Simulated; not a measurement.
# Single-point calculation of CmPd$_{3}$ (part 1 of 2)

System: CmPd$_{3}$ (8 atoms in the cell).
Method: DFT PBE, scalar-relativistic, plane waves, PAW, spin-polarised.

It belongs to a series of runs on one base structure; here: antiferromagnetic, doubled cell, propagation vector (0, 0, 1/2). Figures and captions count atoms from 1; the log counts them from 0 in places.

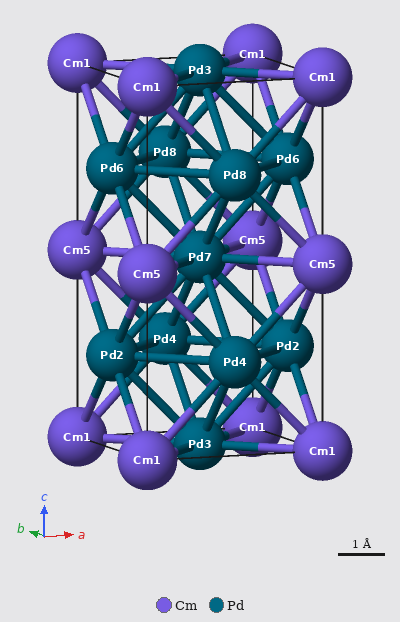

**Figure 1.** The structure (ball-and-stick view of the cell of the calculation, seen slightly off an axis; atoms are numbered from 1 in the order of the input). Near neighbours in the crystal (not all of them lie inside the picture): Cm has 12 Pd at 2.95 Å; Pd has 4 Cm at 2.95 Å and 8 Pd at 2.95 Å.

**Input file**
```yaml
crystal:
  lattice:
    - [4.1666304084, 0.0, 0.0]
    - [0.0, 4.1666304084, 0.0]
    - [0.0, 0.0, 8.3332608168]
  atoms:
    - { symbol: Cm, position: [0.0, 0.0, 0.0], spin: 7.0 }
    - { symbol: Pd, position: [0.0, 0.5, 0.25] }
    - { symbol: Pd, position: [0.5, 0.5, 0.0] }
    - { symbol: Pd, position: [0.5, 0.0, 0.25] }
    - { symbol: Cm, position: [0.0, 0.0, 0.5], spin: -7.0 }
    - { symbol: Pd, position: [0.0, 0.5, 0.75] }
    - { symbol: Pd, position: [0.5, 0.5, 0.5] }
    - { symbol: Pd, position: [0.5, 0.0, 0.75] }
basis:
  ecutwfc: 420
  ecutrho_ratio: 4
kpoints:
  mp_grid: { grid: [8, 8, 4] }
hamiltonian:
  xc: pbe
scf:
  occupations: { method: gaussian, width: 0.05 }
output:
  forces: true
  stress: true
  eigenvalues: true
  populations: true
  write_density: true
  write_potential: true
  elf: true
  volumetric_format: npy
magnetization:
  spin_polarized: true
```

Run on 2 threads of an Arm (aarch64) CPU, shared host.

Launch command:
```bash
dft run input.yaml --threads 2 --pin off --max-ram 2662MiB --backend cpu --events-out ev --progress --plain --runs-dir out
```

**Log**
```
Cm: projections on atomic orbitals take those of the free atom [Xe 4f14 5d10] 5f7 6s2 6p6 6d1 7s2, of charge +0.00 (hamiltonian.pseudopotentials.projection_atoms); the dataset's partial waves leave at most 1.5e-4 of an orbital's norm unspanned inside its sphere
Engine: dft, aarch64-unknown-linux-gnu
Pseudopotentials: kind: paw
Pseudopotential: Cm, paw, valence charge 18, recommended cutoff 420 eV (normal), Cm.paw
Pseudopotential: Pd, paw, valence charge 18, recommended cutoff 420 eV (normal), Pd.paw
Functional definition: PBE
  parameter kappa = 0.804
  parameter beta = 0.06672455060314922
  exchange = pbe_x(kappa = kappa, mu = beta*pi^2/3)
  correlation = pbe_c(beta = beta)
Crystal: 8 atoms, lattice volume = 144.672 Å³
Basis set: ecut = 420 eV, 2787 PW (Γ), exchange–correlation on 60×60×120 points (8 copies of the dense FFT grid, shifted against one another)
Bands: 95, of which v1, the nominal top of the filled ones, is band 72 counted from 1 (71 counted from 0)
Symmetry: 16 space group operations
Space group: P4/mmm (ITA 123), of the structure as read, at distance tolerance 5.2e-5 Å
Magnetic group: BNS 123.348 (UNI 1008), of the structure as read, at distance tolerance 5.2e-5 Å
k-points: 45 of 256
Non-local potential: Cm, projectors of the file, l = 0: 3, l = 1: 2, l = 2: 2, l = 3: 3
Non-local potential: Pd, projectors of the file, l = 0: 2, l = 1: 2, l = 2: 2, l = 3: 1
PAW form: soft (Blöchl's): semilocal exchange-correlation on the pseudo side does not see the compensation charge
PAW one-centre angular grid: Cm, 590 points (default); XC on 64 Gauss nodes
PAW one-centre angular grid: Pd, 590 points (default); XC on 64 Gauss nodes
Initial density: superposition of atomic densities (chi_scale 0.1, normalization cell, long waves kept (reshape's long-wave potential 0.00 eV rms))
Starting moments: Σ|m| = 14 μB on 2 of 8 sites
Starting magnetic order: antiferromagnet; a translation exchanges its spin sublattices: spin-degenerate at every k-point
Initial wavefunctions: pseudopotential atomic-orbital guess
Functional: x = pbe(κ = 0.804, μ = 0.2195149727645171), c = pbe(β = 0.06672455060314922)
SCF iter   1: F=—  HF=-74265.097828 eV  |F-HF|=—  |Δ(HF+E_count)|=         —  Δρ=1.65e-1 (↑1.65e-1 ↓1.65e-1)  dr2=2.63e2  dr2_m=7.44e-2  M=0.000 μB ∫|m|=13.968 μB  β_m=0.30  ethr=3.10e-3  ⟨swp⟩=5.0  Hψ=12790  notcnv=0  defer=94
Mixer restart at iter 1: flushing history
preconditioner: auto → Kerker (q_TF=auto, 2.726 Å⁻¹)  [metal: Δε(μ)=0.030 eV  Ē_g=8.183 eV  σ=0.050 eV  W_gap=0.33  n_scr=54 (ndim 8)  ℏωp=29.6 eV  f_vac=0.000  D(μ)=4.83/eV (n_scr^D=38)]
spin=Collinear: Kerker preconditioning applied to the charge; magnetization (m = ρ↑ − ρ↓) channel mixes plain (no charge-response kernel on spin).
SCF iter   2: F=—  HF=-74235.203186 eV  |F-HF|=—  |Δ(HF+E_count)|=    2.99e1  Δρ=4.69e-2 (↑4.69e-2 ↓4.69e-2)  dr2=2.44e1  dr2_m=1.58e-2  M=0.000 μB ∫|m|=13.803 μB  β_m=0.35  ethr=3.10e-3  ⟨swp⟩=3.0  Hψ=8826  notcnv=0  defer=682
SCF iter   3: F=—  HF=-74232.137315 eV  |F-HF|=—  |Δ(HF+E_count)|=    3.07e0  Δρ=1.70e-2 (↑1.70e-2 ↓1.70e-2)  dr2=1.78e0  dr2_m=3.21e-3  M=0.000 μB ∫|m|=13.786 μB  β_m=0.67  ethr=3.10e-3  ⟨swp⟩=2.0  Hψ=7024  notcnv=0  defer=689
SCF iter   4: F=—  HF=-74231.848594 eV  |F-HF|=—  |Δ(HF+E_count)|=   2.89e-1  Δρ=5.70e-3 (↑5.70e-3 ↓5.70e-3)  dr2=1.32e-1  dr2_m=4.73e-4  M=0.000 μB ∫|m|=13.846 μB  β_m=0.62  ethr=1.24e-3  ⟨swp⟩=3.5  Hψ=8532  notcnv=0  defer=674
SCF iter   5: F=—  HF=-74231.910991 eV  |F-HF|=—  |Δ(HF+E_count)|=   6.24e-2  Δρ=3.49e-3 (↑3.49e-3 ↓3.49e-3)  dr2=4.87e-2  dr2_m=4.60e-3  M=0.000 μB ∫|m|=13.888 μB  β_m=0.81  ethr=9.13e-5  ⟨swp⟩=2.1  Hψ=6818  notcnv=0  defer=673
SCF iter   6: F=—  HF=-74231.980562 eV  |F-HF|=—  |Δ(HF+E_count)|=   6.96e-2  Δρ=2.07e-3 (↑2.07e-3 ↓2.07e-3)  dr2=2.55e-2  dr2_m=8.64e-4  M=0.000 μB ∫|m|=13.935 μB  β_m=0.89  ethr=3.38e-5  ⟨swp⟩=2.2  Hψ=6756  notcnv=0  defer=672
SCF iter   7: F=—  HF=-74231.989309 eV  |F-HF|=—  |Δ(HF+E_count)|=   8.75e-3  Δρ=2.01e-3 (↑2.01e-3 ↓2.01e-3)  dr2=3.05e-2  dr2_m=4.27e-5  M=0.000 μB ∫|m|=13.953 μB  β_m=0.71  ethr=1.77e-5  ⟨swp⟩=2.7  Hψ=7214  notcnv=0  defer=638
SCF iter   8: F=—  HF=-74231.985311 eV  |F-HF|=—  |Δ(HF+E_count)|=   4.00e-3  Δρ=3.08e-4 (↑3.08e-4 ↓3.08e-4)  dr2=6.28e-4  dr2_m=2.38e-5  M=0.000 μB ∫|m|=13.955 μB  β_m=0.76  ethr=1.77e-5  ⟨swp⟩=2.1  Hψ=5525  notcnv=0  defer=635
SCF iter   9: F=—  HF=-74231.985426 eV  |F-HF|=—  |Δ(HF+E_count)|=   1.15e-4  Δρ=1.60e-4 (↑1.60e-4 ↓1.60e-4)  dr2=8.75e-5  dr2_m=5.61e-6  M=0.000 μB ∫|m|=13.952 μB  β_m=0.88  ethr=4.36e-7  ⟨swp⟩=2.0  Hψ=5835  notcnv=0  defer=635
SCF iter  10: F=—  HF=-74231.985406 eV  |F-HF|=—  |Δ(HF+E_count)|=   1.93e-5  Δρ=4.33e-5 (↑4.33e-5 ↓4.33e-5)  dr2=4.84e-6  dr2_m=1.45e-6  M=0.000 μB ∫|m|=13.952 μB  β_m=0.94  ethr=6.08e-8  ⟨swp⟩=2.4  Hψ=6632  notcnv=0  defer=635
SCF iter  11: F=—  HF=-74231.985407 eV  |F-HF|=—  |Δ(HF+E_count)|=   7.41e-7  Δρ=1.32e-5 (↑1.32e-5 ↓1.32e-5)  dr2=1.24e-6  dr2_m=5.06e-8  M=0.000 μB ∫|m|=13.951 μB  β_m=0.97  ethr=3.36e-9  ⟨swp⟩=2.0  Hψ=7131  notcnv=0  defer=635
SCF iter  12: F=—  HF=-74231.985407 eV  |F-HF|=—  |Δ(HF+E_count)|=   3.58e-7  Δρ=3.51e-6 (↑3.51e-6 ↓3.51e-6)  dr2=1.18e-7  dr2_m=1.17e-9  M=0.000 μB ∫|m|=13.951 μB  β_m=0.99  ethr=8.60e-10  ⟨swp⟩=2.0  Hψ=6318  notcnv=0  defer=635
SCF iter  13: F=—  HF=-74231.985407 eV  |F-HF|=—  |Δ(HF+E_count)|=   5.80e-8  Δρ=8.58e-7 (↑8.58e-7 ↓8.58e-7)  dr2=7.83e-9  dr2_m=4.77e-11  M=0.000 μB ∫|m|=13.951 μB  β_m=0.99  ethr=8.22e-11  ⟨swp⟩=2.0  Hψ=6686  notcnv=0  defer=635
SCF iter  14: F=-74231.985407 eV  HF=-74231.985407 eV  |F-HF|=1.03e-9  |Δ(HF+E_count)|=   2.44e-9  Δρ=5.54e-7 (↑5.54e-7 ↓5.54e-7)  dr2=1.36e-9  dr2_m=5.33e-11  M=0.000 μB ∫|m|=13.951 μB  ethr=5.44e-12  ⟨swp⟩=10.0  Hψ=26246  notcnv=0
SCF 1 converged in 14 iterations: F = -74231.985407 eV  dr2 = 1.36e-9
  greatest PAW one-centre occupation: 0.999 electrons in one spin orbital (limit 2), on the Pd atom at site 6 (counted from 0), in its partial waves of l = 0
```

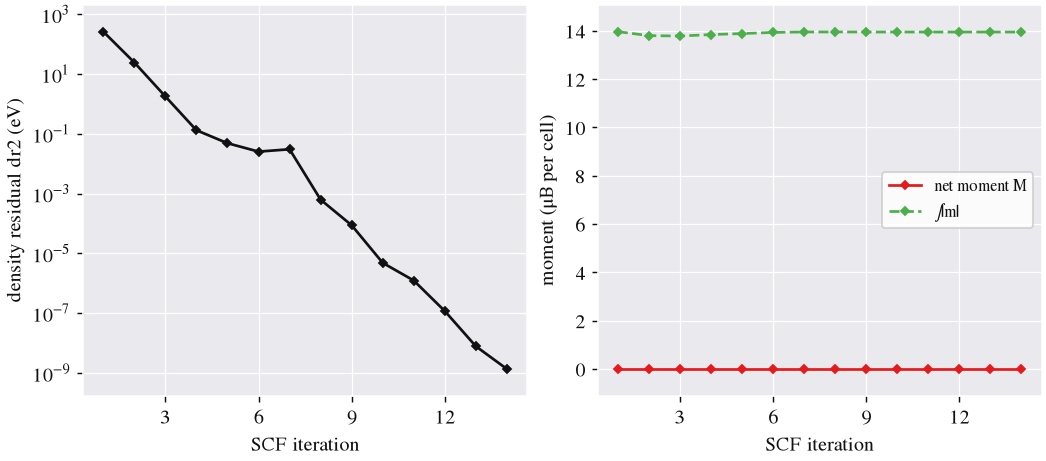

**Figure 2.** Convergence of the self-consistent field: density residual dr2 and magnetic moment against the SCF iteration. The residual falls almost steadily, with no more than small rises. The net moment stays at 0.0 μB per cell.

```
SCF converged after 14 iterations
Magnetization: 0.0000 μB (72.0000 up, 72.0000 down)
Absolute magnetization: 13.9548 μB (∫|ρ↑−ρ↓|, with the PAW one-centre terms)
Spin contamination: 7.0236 ħ² per cell (⟨S²⟩ above its minimum at these occupations)
Per-site moments (μB) at R_I (Å): [(6.657584597962881, 1.215329204297057), (-7.821549943921009e-18, 1.215329204297057), (0.047469770755606815, 1.215329204297057), (-2.2819266804437082e-17, 1.215329204297057), (-6.657584597962881, 1.215329204297057), (-1.4672155162661858e-17, 1.215329204297057), (-0.047469770755606815, 1.215329204297057), (3.2556169785431105e-19, 1.215329204297057)]
Free energy (F): -74231.985407 eV
Harris-Foulkes:  -74231.985407 eV  (|F-HF|=1.03e-9)
Internal energy: -74231.981569 eV  (E = F + TS)
E sigma→0 (E₀):  -74231.983488 eV
Entropy (-TS):   -0.003837 eV (-0.480 meV/atom)
Fermi energy:    18.113484 eV
--- Per-component energies (eV) ---
  E_band       = -774.179311
  E_kinetic    = 3810.618360
  E_local      = -14524.197416  (includes V_loc(G=0)·N_el)
  E_nonlocal   = 2865.944356
  E_hartree    = 5836.142846
  E_xc         = -1368.307038
  E_vxc        = -1659.652783  (∫ρ·V_xc dr)
  E_paw        = -50317.023781  (= ΣΔE_a)
  E_vpaw       = -2939.183414  (= ΣTr[D̂ρ^β])
  E_aug_tail   = 0.001420  (compensation charges beyond the density's cutoff)
  E_ewald      = -20535.160315
  E_smearing   = -0.003837  (= −TS)
  E_closure    = 0.000000  (closes the sum)
  Σ components = -74231.985407   (vs F -74231.985407, Δ=0.00e0)
--- Forces (eV/Å), atoms counted from 1 ---
  atom   1  Cm    -0.00000000     0.00000000     0.00000000
  atom   2  Pd     0.00000000    -0.00000000    -0.00000000
  atom   3  Pd    -0.00000000    -0.00000000     0.00000000
  atom   4  Pd    -0.00000000    -0.00000000    -0.00000000
  atom   5  Cm     0.00000000     0.00000000     0.00000000
  atom   6  Pd     0.00000000    -0.00000000     0.00000000
  atom   7  Pd    -0.00000000    -0.00000000     0.00000000
  atom   8  Pd    -0.00000000    -0.00000000     0.00000000
  max |Σ_I F_I| component: 4.50e-29 eV/Å
--- Stress (GPa, compression-positive) ---
        0.011328       0.000000       0.000000
        0.000000       0.011328       0.000000
        0.000000       0.000000      -0.043000
  P = ⅓ Tr σ = -0.0068 GPa (-0.068 kbar)
--- Band table (eV; the first three rows and the last of 90) ---
  k-point 0 ↑: bands = ["-65.5621", "-65.5504", "-65.5475", "-65.5363", "-65.5362", "-65.5223", "-32.5506", "-31.3736", "-31.3736", "-31.3716", "-31.3509", "-31.3509", "-31.3444", "-31.3414", "-31.3414", "-31.3296", "-31.3283", "-31.3179", "-31.3179", "-31.1915", "-31.1717", "-31.1717", "-31.1610", "-31.1610", "-31.1512", "-28.8144", "-2.6551", "-2.5546", "-2.5546", "-0.0373", "0.0901", "0.0901", "12.0195", "13.6923", "13.6926", "14.0687", "14.1936", "14.1938", "14.1953", "14.1953", "14.4772", "14.6952", "14.7484", "14.8280", "15.3204", "15.4673", "15.4673", "15.7857", "15.7857", "15.8138", "15.9663", "15.9663", "16.0738", "16.0738", "16.0774", "16.2080", "16.4505", "16.4855", "16.4855", "16.8693", "16.9546", "16.9550", "16.9550", "17.0976", "17.2549", "17.2564", "17.4365", "17.6975", "18.1289", "18.1300", "18.1300", "18.1307", "20.0496", "20.0496", "20.0869", "20.1137", "20.1535", "20.1535", "20.2375", "20.7712", "20.7712", "21.2841", "22.0151", "22.2108", "22.6649", "22.6649", "22.6726", "23.4902", "24.6805", "25.4612", "25.4612", "25.8620", "26.4159", "27.8070", "27.8070"]
```

A run of the PBE single point behind this (8 atoms in its input) needed 47 s on 2 threads (processor not recorded). The program was a development build.
